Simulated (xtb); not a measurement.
# doublet C4H8Se+ at 3 levels

Aim: a comparison of 3 runs (GFN2-xTB, GFN0-xTB, GFN1-xTB) of doublet C4H8Se+. 

The results are computed with xtb 6.7.1.

8 further runs of the same task are left out: 8 set aside as unsound or not needed.

## 1. Starting point

C4H8Se+ has 13 atoms, charge +1, and is taken as a doublet. SMILES of the parent species: `[SeH]C1CCC1`. Geometry: a GFN2-xTB relaxation, a rough one for these elements and not checked as a minimum. This is one conformer, not always the lowest. That shape belongs to the parent species and isn't relaxed for this state.

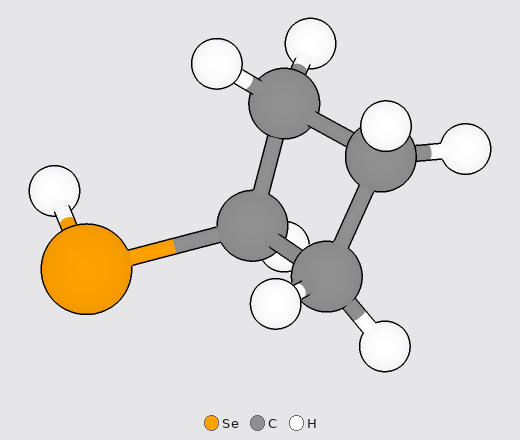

The structure, seen from a chosen angle (selenium orange, carbon grey, hydrogen white).

## 2. Energy and gradient at GFN2-xTB (run 1)

mol.xyz

```xyz
13
start
Se    -2.32207     0.78202     0.61904
C     -0.72412     0.08926    -0.33358
C     -0.09688    -1.17516     0.25912
C      1.28359    -0.51763     0.11078
C      0.59822     0.83606    -0.12849
H     -2.39564     1.99624    -0.16185
H     -1.00750    -0.01861    -1.38118
H     -0.26529    -2.09866    -0.29104
H     -0.37209    -1.32961     1.30260
H      1.93415    -0.57475     0.97993
H      1.82325    -0.87360    -0.76385
H      0.59360     1.46101     0.76289
H      0.95077     1.42343    -0.97437
```

Command:

```console
$ xtb mol.xyz --json -c 1 --uhf 1 --grad --gfn 2 | tee mol.out
```

Output:

```text
* xtb version 6.7.1
[...]
          :  # basis functions                  34          :
[...]
          :  # electrons                        29          :
[...]
          :  Hamiltonian                  GFN2-xTB          :
[...]
          :  net charge                          1          :
          :  unpaired electrons                  1          :
[...]
   *** convergence criteria satisfied after 15 iterations ***
[...]
         ::                     SUMMARY                     ::
         :::::::::::::::::::::::::::::::::::::::::::::::::::::
         :: total energy             -15.310759575303 Eh    ::
         :: gradient norm              0.021976480766 Eh/a0 ::
         :: HOMO-LUMO gap              4.597270094438 eV    ::
         ::.................................................::
         :: SCC energy               -15.492422903857 Eh    ::
         :: -> isotropic ES            0.094137964894 Eh    ::
         :: -> anisotropic ES         -0.006806127719 Eh    ::
         :: -> anisotropic XC          0.009473685312 Eh    ::
         :: -> dispersion             -0.007172501334 Eh    ::
         :: repulsion energy           0.181663328553 Eh    ::
         :: add. restraining           0.000000000000 Eh    ::
         :: total charge               0.999999999999 e     ::
         :::::::::::::::::::::::::::::::::::::::::::::::::::::
[...]
        15        1.0226           -0.5887736             -16.0213 (HOMO)
        16                         -0.4198271             -11.4241 (LUMO)
[...]
     #   Z          covCN         q      C6AA      α(0)
     1  34 Se       1.908     0.349   224.386    26.102
     2   6 C        4.054    -0.024    20.925     6.498
     3   6 C        4.001    -0.066    21.691     6.616
     4   6 C        4.016    -0.060    21.567     6.597
     5   6 C        3.997    -0.061    21.585     6.600
     6   1 H        0.925     0.167     1.283     1.772
     7   1 H        0.925     0.126     1.566     1.957
     8   1 H        0.925     0.099     1.796     2.095
     9   1 H        0.925     0.090     1.876     2.142
    10   1 H        0.925     0.108     1.713     2.047
    11   1 H        0.925     0.092     1.859     2.132
    12   1 H        0.925     0.089     1.885     2.147
    13   1 H        0.925     0.091     1.874     2.141
[...]
          | TOTAL ENERGY              -15.310759575303 Eh   |
          | GRADIENT NORM               0.021976480766 Eh/α |
          | HOMO-LUMO GAP               4.597270094438 eV   |
           -------------------------------------------------
[...]
```

Standard error:

```text
normal termination of xtb
```

It took 0.05 s on 1 thread of Intel Xeon Platinum 8259CL at 2.50GHz (Skylake/Cascade Lake), shared host.

## 3. Energy and forces at GFN0-xTB (run 2)

input.inp

```
$chrg 1
$spin 1
$end
```

struc.tmol

```
$coord
     -4.388076342210      1.477803623980      1.169816060188  se
     -1.368388481364      0.168676953884     -0.630374840653  c
     -0.183076666954     -2.220730552615      0.489665833413  c
      2.425633556308     -0.978178933890      0.209343860086  c
      1.130471962274      1.579924423755     -0.242810909753  c
     -4.527103493198      3.772346879023     -0.305852173271  h
     -1.903899070560     -0.035167803179     -2.610051928811  h
     -0.501325443602     -3.965892628707     -0.549985891311  h
     -0.703148193712     -2.512598752564      2.461557249938  h
      3.655013783945     -1.086120090129      1.851799321305  h
      3.445443156724     -1.650864742473     -1.443467300295  h
      1.121741427578      2.760908765339      1.441653163216  h
      1.796694907510      2.689892857576     -1.841292444052  h
$end
```

Command:

```console
$ xtb --json --gfn 0 -I input.inp --grad -- struc.tmol | tee run.log
```

Output:

```text
* xtb version 6.7.1
[...]
          :  # basis functions                  42          :
[...]
          :  # electrons                        29          :
[...]
 Zeroth order Hamiltonian       ...        0 min,  0.000 sec ( 12.018%)
[...]
         ::                     SUMMARY                     ::
         :::::::::::::::::::::::::::::::::::::::::::::::::::::
         :: total energy             -14.371984486299 Eh    ::
         :: gradient norm              0.028705539052 Eh/a0 ::
         :: HOMO-LUMO gap              4.289182381298 eV    ::
         ::.................................................::
         :: H0 energy                -15.910374223245 Eh    ::
         :: repulsion energy           0.197175036362 Eh    ::
         :: electrostat energy         1.344396435038 Eh    ::
         :: -> Gsolv                   0.000000000000 Eh    ::
         ::    -> Gsasa                0.000000000000 Eh    ::
         ::    -> Gshift               0.000000000000 Eh    ::
         :: dispersion energy         -0.003181734454 Eh    ::
         :: short-range corr.          0.000000000000 Eh    ::
         :: add. restraining           0.000000000000 Eh    ::
         :: total charge               1.000000000000 e     ::
         :::::::::::::::::::::::::::::::::::::::::::::::::::::
[...]
        15        1.0000           -0.4063324             -11.0569 (HOMO)
        16                         -0.2487078              -6.7677 (LUMO)
[...]
     #   Z          covCN         q      C6AA      α(0)
     1  34 se       1.908    -0.078   230.285    26.514
     2   6 c        4.054     0.073    21.627     6.689
     3   6 c        4.001    -0.164    26.410     7.392
     4   6 c        4.016    -0.126    25.565     7.273
     5   6 c        3.997    -0.183    26.848     7.453
     6   1 h        0.925     0.216     1.021     1.580
     7   1 h        0.925     0.136     1.493     1.911
     8   1 h        0.925     0.189     1.158     1.682
     9   1 h        0.925     0.195     1.126     1.659
    10   1 h        0.925     0.187     1.165     1.688
    11   1 h        0.925     0.182     1.193     1.708
    12   1 h        0.925     0.188     1.159     1.684
    13   1 h        0.925     0.185     1.179     1.698
[...]
          | TOTAL ENERGY              -14.371984486299 Eh   |
          | GRADIENT NORM               0.028705539052 Eh/α |
          | HOMO-LUMO GAP               4.289182381298 eV   |
           -------------------------------------------------
[...]
```

Standard error:

```text
normal termination of xtb
```

It took 0.043 s on 1 thread of Intel Xeon Platinum 8259CL at 2.50GHz (Skylake/Cascade Lake), shared host.

## 4. Energy and gradient at GFN1-xTB (run 3)

in.coord

```
$coord angs
    -2.3220700     0.7820200     0.6190400  Se
    -0.7241200     0.0892600    -0.3335800  C
    -0.0968800    -1.1751600     0.2591200  C
     1.2835900    -0.5176300     0.1107800  C
     0.5982200     0.8360600    -0.1284900  C
    -2.3956400     1.9962400    -0.1618500  H
    -1.0075000    -0.0186100    -1.3811800  H
    -0.2652900    -2.0986600    -0.2910400  H
    -0.3720900    -1.3296100     1.3026000  H
     1.9341500    -0.5747500     0.9799300  H
     1.8232500    -0.8736000    -0.7638500  H
     0.5936000     1.4610100     0.7628900  H
     0.9507700     1.4234300    -0.9743700  H
$end
```

Command:

```console
$ xtb --gfn 1 --json --chrg 1 -u 1 --grad -- in.coord > run.log 2> xtb.err
```

Output:

```text
* xtb version 6.7.1
[...]
          :  # basis functions                  42          :
[...]
          :  # electrons                        29          :
[...]
          :  Hamiltonian                  GFN1-xTB          :
[...]
          :  net charge                          1          :
          :  unpaired electrons                  1          :
[...]
   *** convergence criteria satisfied after 15 iterations ***
[...]
         ::                     SUMMARY                     ::
         :::::::::::::::::::::::::::::::::::::::::::::::::::::
         :: total energy             -15.585182680497 Eh    ::
         :: gradient norm              0.043875947789 Eh/a0 ::
         :: HOMO-LUMO gap              5.016373182826 eV    ::
         ::.................................................::
         :: SCC energy               -15.756553230088 Eh    ::
         :: -> electrostatic           0.115435706911 Eh    ::
         :: repulsion energy           0.176273885288 Eh    ::
         :: dispersion energy         -0.004903335697 Eh    ::
         :: halogen bond corr.         0.000000000000 Eh    ::
         :: add. restraining           0.000000000000 Eh    ::
         :: total charge               1.000000000029 e     ::
         :::::::::::::::::::::::::::::::::::::::::::::::::::::
[...]
        15        1.0029           -0.6442350             -17.5305 (HOMO)
        16                         -0.4598867             -12.5142 (LUMO)
[...]
     #   Z sym  total        # sym  WBO       # sym  WBO       # sym  WBO
 ---------------------------------------------------------------------------
     1  34 Se   2.364 --     2 C    1.048     6 H    0.959
     2   6 C    3.925 --     1 Se   1.048     3 C    1.016     7 H    0.933
                             5 C    0.893
     3   6 C    3.978 --     2 C    1.016     9 H    0.977     8 H    0.956
                             4 C    0.933
     4   6 C    3.969 --     5 C    0.996    11 H    0.973    10 H    0.939
                             3 C    0.933
     5   6 C    3.959 --     4 C    0.996    12 H    0.977    13 H    0.971
                             2 C    0.893
     6   1 H    0.973 --     1 Se   0.959
     7   1 H    0.993 --     2 C    0.933
     8   1 H    0.995 --     3 C    0.956
     9   1 H    0.997 --     3 C    0.977
[...]
          | TOTAL ENERGY              -15.585182680497 Eh   |
          | GRADIENT NORM               0.043875947789 Eh/α |
          | HOMO-LUMO GAP               5.016373182826 eV   |
           -------------------------------------------------
[...]
```

Standard error:

```text
normal termination of xtb
```

Run time: 0.051 s. Hardware: 1 thread of Intel Xeon Platinum 8259CL at 2.50GHz (Skylake/Cascade Lake), shared host.

## 5. Overview of the runs

```csv
run,level,energy (Eh),HOMO energy (eV),LUMO energy (eV),dispersion energy (kJ/mol),wall time
1,GFN2-xTB,-15.310760,-16.02,-11.42,-18.83,0.05 s
2,GFN0-xTB,-14.371984,-11.06,-6.77,-8.35,0.043 s
3,GFN1-xTB,-15.585183,-17.53,-12.51,-12.87,0.051 s
```

## 6. What came out

```
                          quantity          value
               run 3: total energy   -15.58518 Eh
run 3: HOMO energy (partly filled)      -17.53 eV
                run 3: LUMO energy      -12.51 eV
          run 3: dispersion energy  -12.87 kJ/mol
   run 3: largest force on an atom     1.432 eV/Å
```

Force-field and semi-empirical energies have zeros of their own, so their totals don't compare. All runs together took 0.14 s, the longest 0.051 s.
